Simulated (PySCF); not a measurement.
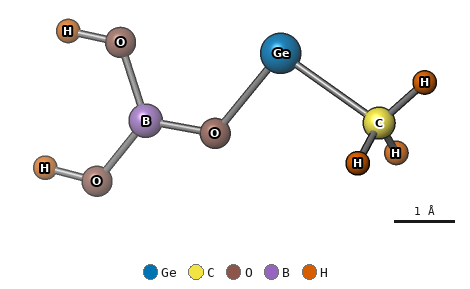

*The input geometry (ball-and-stick view, seen at a tilt). Sticks mark near contacts.*

Bond lengths as drawn: B–O 1.27 to 1.39 Å, C–Ge 2.11 Å, C–H 1.06 to 1.10 Å, Ge–O 1.84 Å and H–O 0.96 Å.

# Geometry relaxation, with input and output: CH₅BGeO₃

The run: geometry relaxation of CH₅BGeO₃, multiplicity 3, SMILES [CH3][Ge][O]B(O)O. Method and program: PBE0-D3(BJ)/def2-SVP geometry optimisation, gas phase (PySCF 2.14.0).

**Input**
```
{"job": {"xc": "PBE0", "basis": "def2-SVP", "d3": "d3bj", "grid": 2, "kind": "geom", "shake": 0.01}, "charge": 0, "multiplicity": 3}
Ge     0.896978     1.039358    -0.296024
C      2.715651     0.013555     0.025124
O     -0.262672    -0.343284     0.086134
B     -1.529388    -0.212499     0.040033
O     -2.022231     1.032643    -0.336470
O     -2.388201    -1.254950     0.335977
H      2.688748    -0.312526     1.055479
H      3.529614     0.729793    -0.167831
H      2.704457    -0.799546    -0.652535
H     -2.969381     1.167629    -0.365336
H     -3.330888    -1.088671     0.285748
```

The first line tells a small driver script what to run in PySCF; the rest is the geometry in Å.

Launch command:
```bash
OMP_NUM_THREADS=1 python <driver script> task.json out
```

**Log**
```
step   0  E = -2367.66879979  max force = 0.090292
step   1  E = -2367.68022405  max force = 0.005513
step   2  E = -2367.68046610  max force = 0.002136
step   3  E = -2367.68049390  max force = 0.001142
step   4  E = -2367.68051148  max force = 0.000782
step   5  E = -2367.68051826  max force = 0.000413
optimisation converged
```

**Trajectory as extended XYZ (Å, eV, eV/Å), 6 frames, from step=0 to step=5**
```
11
Properties=species:S:1:pos:R:3:forces:R:3 step=0 energy=-64427.54968
Ge    0.8970    1.0394   -0.2960    0.5558  -1.0240   0.3029
C     2.7157    0.0136    0.0251   -0.3483   1.9588   0.2423
O    -0.2627   -0.3433    0.0861    3.9935  -0.2746   0.1251
B    -1.5294   -0.2125    0.0400   -4.6430   0.4926  -0.2352
O    -2.0222    1.0326   -0.3365    0.1587   0.2873  -0.0545
O    -2.3882   -1.2550    0.3360    0.4762  -0.1711   0.0844
H     2.6888   -0.3125    1.0555   -0.0843  -0.0872   0.5676
H     3.5296    0.7298   -0.1678   -0.1024  -0.1793   0.0240
H     2.7045   -0.7995   -0.6525   -0.0562  -1.0671  -1.0249
H    -2.9694    1.1676   -0.3653   -0.0752  -0.1312   0.0312
H    -3.3309   -1.0887    0.2858    0.1251   0.1958  -0.0631
11
Properties=species:S:1:pos:R:3:forces:R:3 step=1 energy=-64427.86055
Ge    0.9896    0.8996   -0.2511    0.2191   0.2169  -0.0603
C     2.7680    0.0280    0.0255   -0.2835  -0.1004   0.0526
O    -0.2954   -0.3082    0.0782    0.2362  -0.1592   0.0457
B    -1.6328   -0.1485    0.0202   -0.1440  -0.1609   0.0279
O    -2.1335    1.0728   -0.3478   -0.0191   0.1855  -0.0382
O    -2.3943   -1.2398    0.3356   -0.0963  -0.0209   0.0224
H     2.7864   -0.3134    1.0706    0.0829  -0.0011  -0.0473
H     3.5677    0.7481   -0.1743    0.0276   0.0530  -0.0149
H     2.8063   -0.8191   -0.6731    0.0868  -0.0022   0.0232
H    -3.0884    1.1485   -0.3623   -0.0725  -0.0083  -0.0059
H    -3.3409   -1.0961    0.2887   -0.0372  -0.0024  -0.0052
11
Properties=species:S:1:pos:R:3:forces:R:3 step=2 energy=-64427.86714
Ge    0.9950    0.9014   -0.2556    0.0115   0.0287  -0.0090
C     2.7664    0.0278    0.0260   -0.1098  -0.0281   0.0063
O    -0.2929   -0.3166    0.0774    0.0905  -0.0649   0.0123
B    -1.6355   -0.1574    0.0213   -0.0535  -0.0238   0.0136
O    -2.1301    1.0722   -0.3441   -0.0312   0.0502  -0.0097
O    -2.4113   -1.2413    0.3362    0.0104   0.0322  -0.0041
H     2.8000   -0.3123    1.0698    0.0357  -0.0011   0.0028
H     3.5604    0.7562   -0.1760    0.0049   0.0151  -0.0046
H     2.8237   -0.8204   -0.6695    0.0383  -0.0026   0.0003
H    -3.0861    1.1506   -0.3611   -0.0063  -0.0130  -0.0025
H    -3.3570   -1.0885    0.2860    0.0094   0.0072  -0.0054
11
Properties=species:S:1:pos:R:3:forces:R:3 step=3 energy=-64427.86789
Ge    0.9960    0.8975   -0.2570   -0.0109  -0.0129   0.0026
C     2.7645    0.0254    0.0264   -0.0086   0.0085  -0.0066
O    -0.2908   -0.3227    0.0781   -0.0224   0.0339  -0.0093
B    -1.6346   -0.1553    0.0225   -0.0472  -0.0016  -0.0082
O    -2.1362    1.0740   -0.3418    0.0587  -0.0039   0.0063
O    -2.4136   -1.2363    0.3356    0.0002  -0.0122   0.0095
H     2.8098   -0.3132    1.0703    0.0045   0.0015   0.0091
H     3.5530    0.7607   -0.1773    0.0006  -0.0014   0.0005
H     2.8360   -0.8228   -0.6678    0.0057  -0.0004  -0.0047
H    -3.0932    1.1434   -0.3601    0.0155  -0.0111   0.0009
H    -3.3583   -1.0788    0.2816    0.0040  -0.0004   0.0000
11
Properties=species:S:1:pos:R:3:forces:R:3 step=4 energy=-64427.86837
Ge    0.9891    0.8895   -0.2572   -0.0129  -0.0134   0.0028
C     2.7617    0.0280    0.0256    0.0265   0.0141  -0.0050
O    -0.2930   -0.3347    0.0795   -0.0308  -0.0297   0.0092
B    -1.6366   -0.1638    0.0247    0.0380   0.0402  -0.0160
O    -2.1210    1.0723   -0.3397   -0.0118  -0.0219   0.0074
O    -2.4242   -1.2385    0.3367    0.0148   0.0069   0.0006
H     2.8144   -0.3093    1.0698   -0.0069   0.0019   0.0029
H     3.5436    0.7702   -0.1794   -0.0005  -0.0042   0.0016
H     2.8432   -0.8196   -0.6684   -0.0063   0.0005  -0.0021
H    -3.0771    1.1507   -0.3616   -0.0036   0.0082  -0.0032
H    -3.3673   -1.0729    0.2803   -0.0065  -0.0028   0.0019
11
Properties=species:S:1:pos:R:3:forces:R:3 step=5 energy=-64427.86855
Ge    0.9877    0.8851   -0.2576   -0.0029  -0.0009  -0.0006
C     2.7634    0.0290    0.0255    0.0070   0.0048  -0.0014
O    -0.2946   -0.3390    0.0789   -0.0062  -0.0213   0.0025
B    -1.6373   -0.1645    0.0235    0.0129   0.0211   0.0021
O    -2.1205    1.0720   -0.3398   -0.0069  -0.0079  -0.0003
O    -2.4260   -1.2380    0.3369    0.0008   0.0019  -0.0017
H     2.8154   -0.3081    1.0698   -0.0019   0.0005  -0.0002
H     3.5438    0.7728   -0.1790   -0.0015  -0.0001   0.0002
H     2.8461   -0.8184   -0.6688   -0.0011   0.0000   0.0004
H    -3.0764    1.1529   -0.3611   -0.0001   0.0032  -0.0021
H    -3.3691   -1.0720    0.2819   -0.0002  -0.0014   0.0010
```

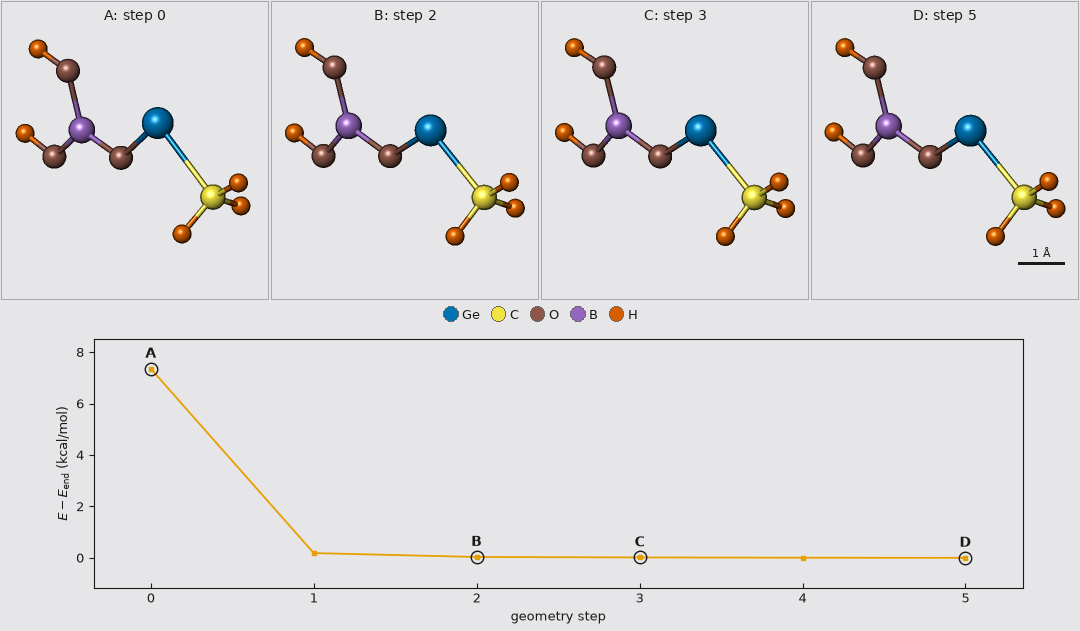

*Frames of the relaxation (ball-and-stick view, seen at a tilt) above the curves, on which the letters mark them (steps are counted from 0).*

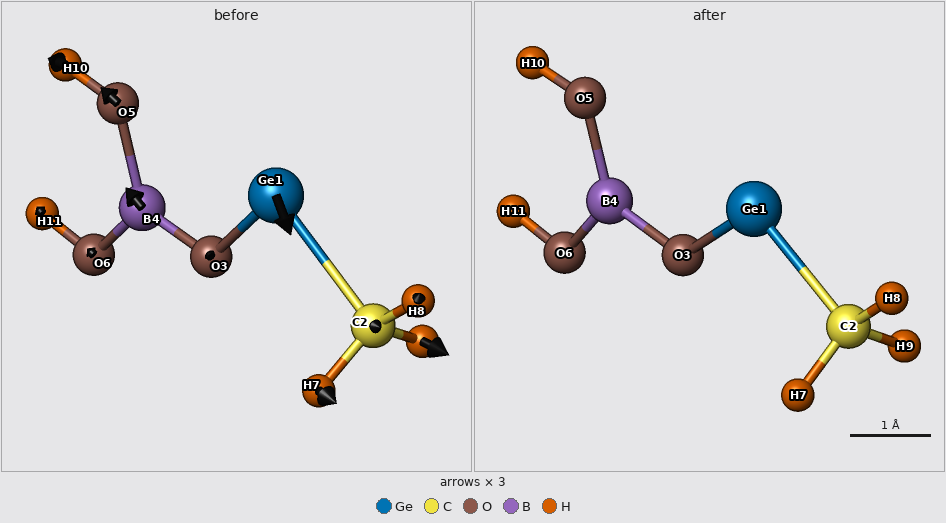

*Before (left) and after (right) the relaxation, at one scale (ball-and-stick view, seen at a tilt). The black arrows give the displacements, magnified 3 times.*

After 5 geometry steps the energy has fallen by 7.35 kcal/mol. The largest force component goes from 4.6 to 0.021 eV/Å. The atom that moves furthest after the best rigid fit is Ge1 (0.18 Å). Largest moves by element: Ge 0.18 Å, H 0.14 Å, B 0.12 Å, O 0.11 Å, C 0.05 Å. Among the contacts that change: Ge1–C2 2.113 → 1.992 Å, O3–B4 1.274 → 1.355 Å, Ge1–O3 1.845 → 1.804 Å, C2–H9 1.059 → 1.099 Å. Among the angles that change: C2–Ge1–O3 98.4° → 108.4°, Ge1–O3–B4 122.7° → 127.5°, O3–B4–O6 122.2° → 117.4°. (Atoms are counted from 1 in the order of the input.)

**Results in brief**

| quantity | value |
| --- | --- |
| outcome | converged |
| total energy | −2367.680518 hartree |
| ⟨S²⟩ | 2.003 |
| dipole moment | 1.67 D |
| point group | Cs |
| hardware | 1 CPU thread, shared host |
| wall time | 1.7 min |
| peak memory | 0.65 GiB |

Hardware used: one thread of Arm Neoverse V1. The machine was shared with other jobs.
